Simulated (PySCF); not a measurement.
# Si$_{4}$H$_{8}$S$_{4}$: geometry relaxation

Si$_{4}$H$_{8}$S$_{4}$, SMILES [SiH3]S[SiH]1S[SiH2]S[SiH2]S1, computed with PBE0-D3(BJ)/def2-SVP geometry optimisation, gas phase (PySCF 2.14.0).

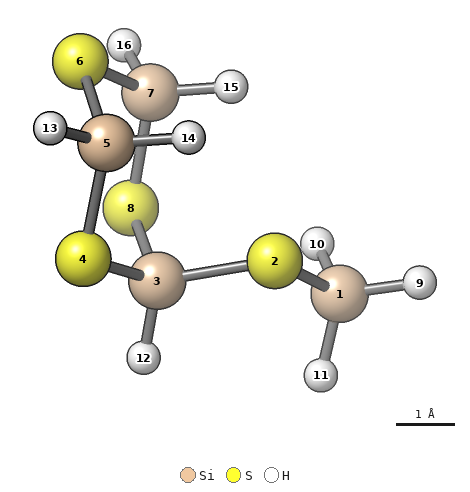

Fig. 1: The starting structure (ball-and-stick view, seen at a tilt; atoms are numbered from 1 in the order of the input).

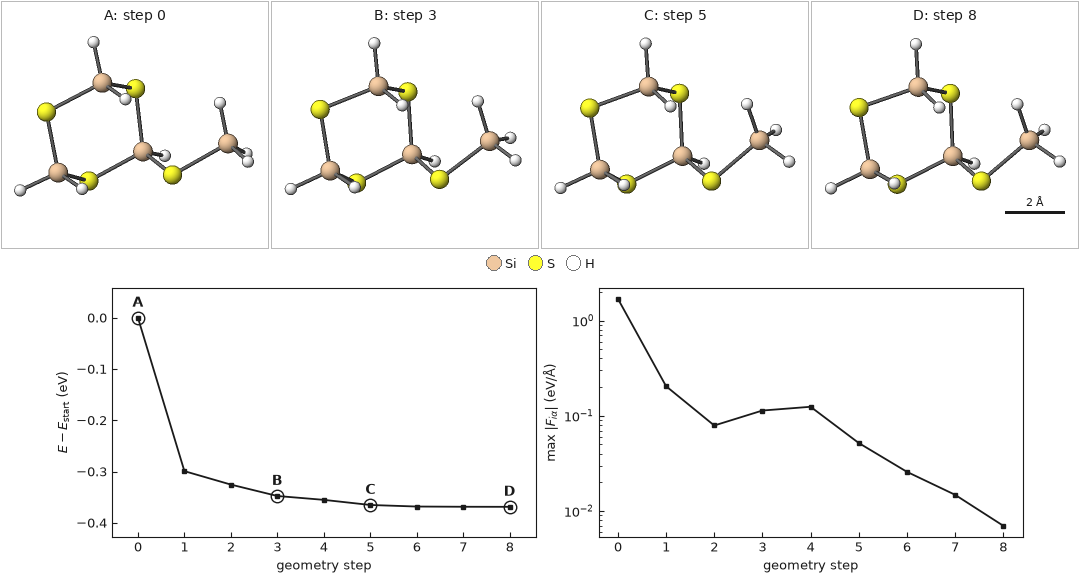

Fig. 2: Frames of the relaxation (ball-and-stick view, seen at a tilt) above the curves, on which the letters mark them (steps are counted from 0).

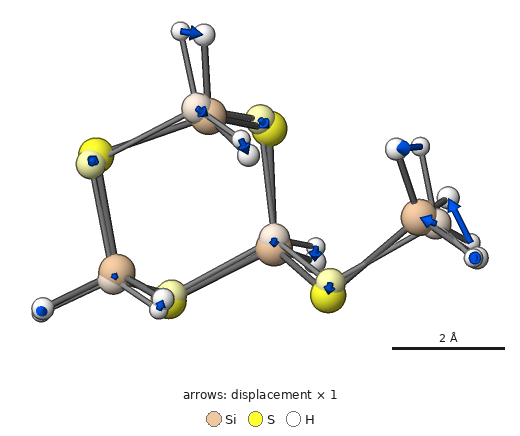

Fig. 3: Start (faint) and end (solid) with the displacements as blue arrows, at true length (ball-and-stick view, seen at a tilt). The two geometries are laid on each other by the best rigid fit. The energy falls by 0.369 eV in 8 geometry steps. Largest force component: 1.7 eV/Å at the start, 0.007 eV/Å at the end. H11 moves most after the best rigid fit: 0.91 Å. Largest moves by element: H 0.91 Å, Si 0.34 Å, S 0.28 Å. Among the contacts that change: Si1–H10 1.423 → 1.490 Å, Si3–H12 1.428 → 1.485 Å, Si7–H15 1.446 → 1.489 Å, Si5–H13 1.456 → 1.485 Å. Among the angles that change: Si5–S6–Si7 106.6° → 99.4°, H13–Si5–H14 117.7° → 112.2°, H15–Si7–H16 117.3° → 112.2°. (Atoms are counted from 1 in the order of the input.)

The input and output of the run follow.

## The input
```
{"job": {"xc": "PBE0", "basis": "def2-SVP", "d3": "d3bj", "grid": 2, "kind": "geom", "shake": 0.01}, "charge": 0, "multiplicity": 1}
Si    -0.269465    -0.158398     3.154014
S     -0.842098     0.900803     1.334536
Si    -1.305667    -0.711375    -0.009792
S     -2.014268     0.098304    -1.833473
Si    -0.470264     1.386944    -2.526041
S      1.356092     0.333623    -2.919156
Si     1.938608    -0.604600    -1.066224
S      0.463598    -1.950794    -0.286315
H     -0.017073     0.982671     4.062726
H      0.878024    -0.946866     2.860722
H     -1.446292    -0.944214     3.542978
H     -2.299179    -1.601820     0.497965
H     -0.948287     1.833120    -3.827122
H     -0.236079     2.407921    -1.497727
H      2.167336     0.416654    -0.068320
H      3.033565    -1.453289    -1.396626
```

The first line tells a small driver script what to run in PySCF; the rest is the geometry in Å.

Command:
```bash
OMP_NUM_THREADS=1 python <driver script> task.json out
```

## Log
```
step   0  E = -2753.88873962  max force = 0.032925
step   1  E = -2753.89973484  max force = 0.003976
step   2  E = -2753.90069829  max force = 0.001538
step   3  E = -2753.90151560  max force = 0.002209
step   4  E = -2753.90179268  max force = 0.002420
step   5  E = -2753.90215980  max force = 0.001008
step   6  E = -2753.90227147  max force = 0.000501
step   7  E = -2753.90228750  max force = 0.000288
step   8  E = -2753.90229240  max force = 0.000137
optimisation converged
```

## Trajectory as extended XYZ (Å, eV, eV/Å), 9 frames, from step=0 to step=8
```
16
Properties=species:S:1:pos:R:3:forces:R:3 step=0 energy=-74937.12955
Si   -0.2695   -0.1584    3.1540   -1.0521   1.2416  -0.7158
S    -0.8421    0.9008    1.3345   -0.0964  -0.0014  -0.1093
Si   -1.3057   -0.7114   -0.0098    1.6849   0.7288  -0.1285
S    -2.0143    0.0983   -1.8335   -0.7505  -0.2309  -0.1388
Si   -0.4703    1.3869   -2.5260    0.5811  -0.6130   0.6051
S     1.3561    0.3336   -2.9192    0.2221  -0.1013  -0.2493
Si    1.9386   -0.6046   -1.0662   -1.6931   0.4481  -0.2691
S     0.4636   -1.9508   -0.2863   -0.4149  -0.2167   0.0638
H    -0.0171    0.9827    4.0627    0.1009  -0.0523   0.2744
H     0.8780   -0.9469    2.8607    1.1268  -0.8392  -0.0311
H    -1.4463   -0.9442    3.5430   -0.1986  -0.3724   0.3353
H    -2.2992   -1.6018    0.4980   -0.8726  -0.7421   0.3813
H    -0.9483    1.8331   -3.8271   -0.1343   0.3486  -0.4423
H    -0.2361    2.4079   -1.4977    0.0239   0.4506   0.0990
H     2.1673    0.4167   -0.0683    0.3722   0.5784   0.5694
H     3.0336   -1.4533   -1.3966    1.1006  -0.6270  -0.2438
16
Properties=species:S:1:pos:R:3:forces:R:3 step=1 energy=-74937.42874
Si   -0.2467   -0.0839    3.0164   -0.1488   0.1503   0.0418
S    -0.8521    0.9687    1.2290    0.0269  -0.0675  -0.0149
Si   -1.2848   -0.7154   -0.0220   -0.1392  -0.0214   0.0073
S    -2.0890    0.0599   -1.8414    0.0373  -0.0152  -0.0283
Si   -0.4576    1.3156   -2.4574   -0.0199   0.1316  -0.1975
S     1.3539    0.2553   -2.9202   -0.1070  -0.0048   0.0665
Si    1.8410   -0.6073   -1.0170    0.0464  -0.0660  -0.0095
S     0.3932   -2.0224   -0.2771    0.0437   0.0954  -0.0390
H     0.0276    0.9963    4.0037   -0.0083  -0.0180   0.0347
H     0.9614   -0.9014    2.7814    0.2045  -0.0980  -0.0413
H    -1.3567   -0.9617    3.4892    0.0028  -0.0077   0.0031
H    -2.3334   -1.5973    0.5330   -0.1129  -0.0424   0.1179
H    -0.9108    1.8800   -3.7550    0.0206   0.0393  -0.0039
H    -0.2122    2.3876   -1.4546    0.0230  -0.0422   0.0264
H     2.1140    0.4378    0.0021   -0.0512   0.0619   0.0366
H     3.0411   -1.4225   -1.2886    0.1821  -0.0952   0.0002
16
Properties=species:S:1:pos:R:3:forces:R:3 step=2 energy=-74937.45496
Si   -0.1972   -0.0836    2.9818    0.0153   0.0128  -0.0250
S    -0.9012    0.9616    1.2243    0.0041  -0.0154   0.0184
Si   -1.3444   -0.7156   -0.0321   -0.0791  -0.0142   0.0059
S    -2.1008    0.0722   -1.8723    0.0131  -0.0252   0.0031
Si   -0.4517    1.3198   -2.4729    0.0253   0.0549  -0.0319
S     1.3597    0.2382   -2.8846   -0.0403  -0.0306   0.0023
Si    1.8200   -0.6160   -0.9686    0.0496  -0.0138   0.0123
S     0.3447   -2.0191   -0.2611    0.0074   0.0055  -0.0217
H     0.0360    0.9859    3.9916   -0.0136  -0.0069   0.0085
H     1.0628   -0.8250    2.7000    0.0299   0.0208   0.0082
H    -1.2410   -1.0363    3.4609    0.0070  -0.0105  -0.0079
H    -2.4086   -1.5876    0.5289   -0.0128   0.0238  -0.0019
H    -0.8677    1.9001   -3.7767    0.0062  -0.0045   0.0095
H    -0.2082    2.3776   -1.4554    0.0027  -0.0126   0.0125
H     2.0426    0.4451    0.0508   -0.0177   0.0105  -0.0023
H     3.0442   -1.4280   -1.1930    0.0029   0.0052   0.0102
16
Properties=species:S:1:pos:R:3:forces:R:3 step=3 energy=-74937.47720
Si   -0.0986   -0.0698    2.8949    0.0990  -0.0909  -0.0722
S    -1.0064    0.9548    1.2205   -0.0079   0.0284   0.0330
Si   -1.4465   -0.7123   -0.0516    0.0133   0.0165   0.0172
S    -2.1195    0.0944   -1.9186   -0.0166  -0.0184   0.0136
Si   -0.4297    1.3198   -2.4666    0.0378  -0.0205   0.1136
S     1.3693    0.1956   -2.8111    0.0370  -0.0355  -0.0559
Si    1.7657   -0.6396   -0.8718    0.0112   0.0583   0.0030
S     0.2461   -2.0254   -0.2297   -0.0287  -0.0704   0.0422
H     0.0087    0.9586    3.9669   -0.0140   0.0091  -0.0076
H     1.2572   -0.5914    2.5367   -0.0908   0.0662   0.0550
H    -0.9705   -1.1953    3.3422    0.0145  -0.0053  -0.0160
H    -2.5390   -1.5669    0.4909    0.0422   0.0471  -0.0829
H    -0.7839    1.9217   -3.7779   -0.0116  -0.0238  -0.0005
H    -0.1941    2.3553   -1.4248   -0.0104   0.0099  -0.0106
H     1.9220    0.4401    0.1434    0.0207  -0.0248  -0.0343
H     3.0083   -1.4504   -1.0219   -0.0957   0.0543   0.0025
16
Properties=species:S:1:pos:R:3:forces:R:3 step=4 energy=-74937.48474
Si   -0.0322   -0.0629    2.8359    0.0684  -0.1021  -0.0316
S    -1.0957    0.9564    1.2526    0.0246   0.0445   0.0030
Si   -1.5151   -0.6925   -0.0500    0.0531   0.0343   0.0195
S    -2.1307    0.1257   -1.9320   -0.0143  -0.0017   0.0177
Si   -0.4034    1.3118   -2.4594    0.0065  -0.0695   0.1244
S     1.3634    0.1323   -2.7799    0.0668  -0.0231  -0.0691
Si    1.7217   -0.6577   -0.8153   -0.0232   0.0636  -0.0405
S     0.1738   -2.0192   -0.1836   -0.0071  -0.0558   0.0716
H    -0.0735    0.8745    3.9929   -0.0053   0.0146  -0.0069
H     1.3886   -0.3335    2.4503   -0.1180   0.0305   0.0550
H    -0.7193   -1.3409    3.1820    0.0080   0.0110  -0.0042
H    -2.6316   -1.5354    0.4590    0.0465   0.0270  -0.0934
H    -0.7255    1.9190   -3.7761   -0.0184  -0.0159  -0.0005
H    -0.1518    2.3383   -1.4132   -0.0079   0.0160  -0.0030
H     1.8564    0.4502    0.1716    0.0198  -0.0241  -0.0423
H     2.9637   -1.4770   -0.9135   -0.0994   0.0505   0.0003
16
Properties=species:S:1:pos:R:3:forces:R:3 step=5 energy=-74937.49473
Si   -0.0677   -0.0773    2.8885    0.0205  -0.0352  -0.0186
S    -1.0718    0.9709    1.2852    0.0249   0.0254  -0.0352
Si   -1.4839   -0.6696   -0.0305    0.0250   0.0293   0.0264
S    -2.1240    0.1425   -1.9050    0.0069   0.0162   0.0196
Si   -0.3965    1.3046   -2.4746   -0.0259  -0.0518   0.0381
S     1.3421    0.0987   -2.8433    0.0415  -0.0070  -0.0449
Si    1.7351   -0.6521   -0.8717   -0.0386   0.0072  -0.0179
S     0.2015   -1.9997   -0.1722    0.0134  -0.0024   0.0457
H    -0.1599    0.8424    4.0570   -0.0029   0.0033   0.0003
H     1.3655   -0.3347    2.5627   -0.0359   0.0088  -0.0029
H    -0.7641   -1.3619    3.1856   -0.0002  -0.0020  -0.0076
H    -2.6005   -1.5129    0.4682    0.0171  -0.0149  -0.0400
H    -0.7503    1.9049   -3.7862   -0.0102   0.0077   0.0027
H    -0.1062    2.3359   -1.4431    0.0042   0.0021   0.0118
H     1.9037    0.4765    0.0833   -0.0087   0.0019   0.0170
H     2.9660   -1.4789   -0.9824   -0.0310   0.0115   0.0054
16
Properties=species:S:1:pos:R:3:forces:R:3 step=6 energy=-74937.49777
Si   -0.0677   -0.0857    2.8795   -0.0006  -0.0047   0.0206
S    -1.0549    0.9888    1.2845   -0.0010   0.0221  -0.0258
Si   -1.4763   -0.6562   -0.0191   -0.0111   0.0095   0.0171
S    -2.1242    0.1443   -1.8934    0.0013   0.0076  -0.0031
Si   -0.3943    1.2929   -2.4732   -0.0243  -0.0021  -0.0094
S     1.3349    0.0777   -2.8564    0.0151  -0.0046  -0.0117
Si    1.7275   -0.6421   -0.8733   -0.0067  -0.0007  -0.0033
S     0.2067   -1.9885   -0.1458    0.0158  -0.0059   0.0024
H    -0.1655    0.8184    4.0600   -0.0010  -0.0047   0.0047
H     1.3641   -0.3417    2.5589    0.0109   0.0007  -0.0057
H    -0.7710   -1.3720    3.1509   -0.0036  -0.0011  -0.0017
H    -2.5929   -1.4999    0.4748   -0.0041  -0.0162   0.0007
H    -0.7579    1.8978   -3.7803   -0.0010   0.0111   0.0039
H    -0.0893    2.3211   -1.4417    0.0070  -0.0073   0.0034
H     1.8910    0.5005    0.0664   -0.0108   0.0035   0.0060
H     2.9587   -1.4660   -0.9703    0.0141  -0.0071   0.0018
16
Properties=species:S:1:pos:R:3:forces:R:3 step=7 energy=-74937.49821
Si   -0.0678   -0.0854    2.8798   -0.0071   0.0029   0.0148
S    -1.0517    0.9942    1.2847   -0.0013   0.0033  -0.0122
Si   -1.4745   -0.6537   -0.0151   -0.0069   0.0009   0.0147
S    -2.1254    0.1452   -1.8890    0.0005   0.0037  -0.0089
Si   -0.3942    1.2888   -2.4732   -0.0120   0.0046  -0.0113
S     1.3304    0.0686   -2.8656    0.0034  -0.0040  -0.0026
Si    1.7259   -0.6410   -0.8790    0.0025  -0.0029   0.0010
S     0.2096   -1.9862   -0.1406    0.0051   0.0018  -0.0064
H    -0.1768    0.8092    4.0667    0.0000  -0.0041   0.0021
H     1.3670   -0.3315    2.5648    0.0105  -0.0007  -0.0056
H    -0.7671   -1.3767    3.1377   -0.0018   0.0003   0.0000
H    -2.5900   -1.4998    0.4779   -0.0011  -0.0075   0.0071
H    -0.7613    1.9032   -3.7749    0.0003   0.0054   0.0029
H    -0.0785    2.3095   -1.4375    0.0040  -0.0045   0.0025
H     1.8840    0.5071    0.0553   -0.0061   0.0036   0.0014
H     2.9596   -1.4623   -0.9707    0.0100  -0.0027   0.0005
16
Properties=species:S:1:pos:R:3:forces:R:3 step=8 energy=-74937.49834
Si   -0.0694   -0.0844    2.8826   -0.0038   0.0044   0.0001
S    -1.0486    0.9964    1.2841   -0.0016  -0.0065   0.0026
Si   -1.4719   -0.6542   -0.0119    0.0013  -0.0028   0.0052
S    -2.1268    0.1441   -1.8855   -0.0003  -0.0011  -0.0065
Si   -0.3958    1.2858   -2.4736    0.0018   0.0042  -0.0028
S     1.3261    0.0635   -2.8745   -0.0048  -0.0025   0.0004
Si    1.7264   -0.6392   -0.8861    0.0057  -0.0009   0.0035
S     0.2143   -1.9850   -0.1406   -0.0039   0.0039  -0.0070
H    -0.1822    0.8063    4.0719    0.0001  -0.0009  -0.0001
H     1.3665   -0.3294    2.5698    0.0029  -0.0004  -0.0010
H    -0.7700   -1.3762    3.1348    0.0005  -0.0006   0.0005
H    -2.5843   -1.5035    0.4838    0.0018   0.0010   0.0053
H    -0.7663    1.9097   -3.7698   -0.0005  -0.0005   0.0005
H    -0.0712    2.2992   -1.4333   -0.0005  -0.0011   0.0011
H     1.8786    0.5129    0.0446   -0.0008   0.0020  -0.0021
H     2.9635   -1.4566   -0.9749    0.0019   0.0018   0.0003
```

## Key numbers

```json
{"quantity": "outcome", "value": "converged"}
{"quantity": "total energy", "value": "−2753.902292 hartree"}
{"quantity": "dipole moment", "value": "1.64 D"}
{"quantity": "point group", "value": "C1"}
{"quantity": "hardware", "value": "1 CPU thread, shared host"}
{"quantity": "wall time", "value": "4.3 min"}
{"quantity": "peak memory", "value": "1.1 GiB"}
```

Hardware used: one thread of Arm Neoverse V1. The machine was shared with other jobs.
